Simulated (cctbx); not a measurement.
# What bonding does to the structure factors of FeNi₃

FeNi₃, cubic, space group Pm3̄m (No. 221), a = 3.554 Å. Static structure factors of the conventional cell, from a PBE density from GPAW (a 450 eV cutoff and 7 × 7 × 7 k-points), are set against those of free spherical atoms at the same places. The geometry is the one relaxed with PBE. The run is spin-polarised and started ferromagnetic.

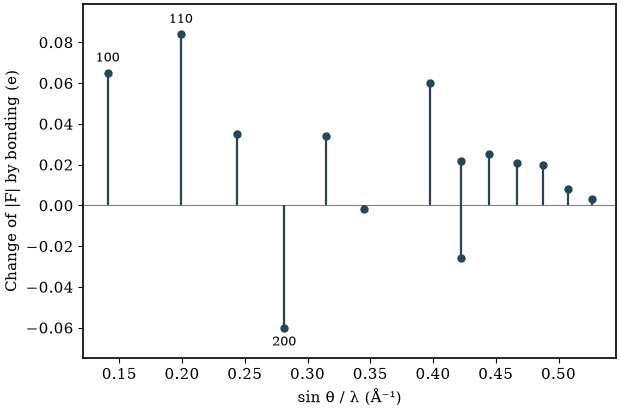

Among the reflections shown the largest change is on 110: |F| goes from 2.10 to 2.19 e, a change of +4.0 %.

| reflection | d (Å) | free atoms (e) | crystal (e) | change (e) |
| --- | --- | --- | --- | --- |
| 100 | 3.554 | 2.15 | 2.21 | 0.065 |
| 110 | 2.513 | 2.10 | 2.19 | 0.084 |
| 111 | 2.052 | 79.96 | 79.99 | 0.035 |
| 200 | 1.777 | 74.85 | 74.79 | −0.060 |
| 210 | 1.589 | 1.90 | 1.93 | 0.034 |
| 211 | 1.451 | 1.83 | 1.83 | −0.002 |
| 220 | 1.257 | 60.63 | 60.69 | 0.060 |
| 300 | 1.185 | 1.65 | 1.67 | 0.022 |

Unless a measurement is named, the values are calculated.

Wall times in the study that this comes from, which may hold more runs than are used here (FeNi3), on shared hosts:

| program | run | level | atoms | k-mesh | cutoff | hardware | wall time |
| --- | --- | --- | --- | --- | --- | --- | --- |
| GPAW | SCF and density | PBE, spin-polarised | 4 | 7×7×7 | 450 eV | 4 MPI ranks of Arm Neoverse N1 | 30 s |
| cctbx | structure factors | – | – | – | – | 1 thread of Arm Neoverse N1 | 0.41 s |

Each time is that of one step. Some steps read the files of earlier runs, which need not all be listed here.
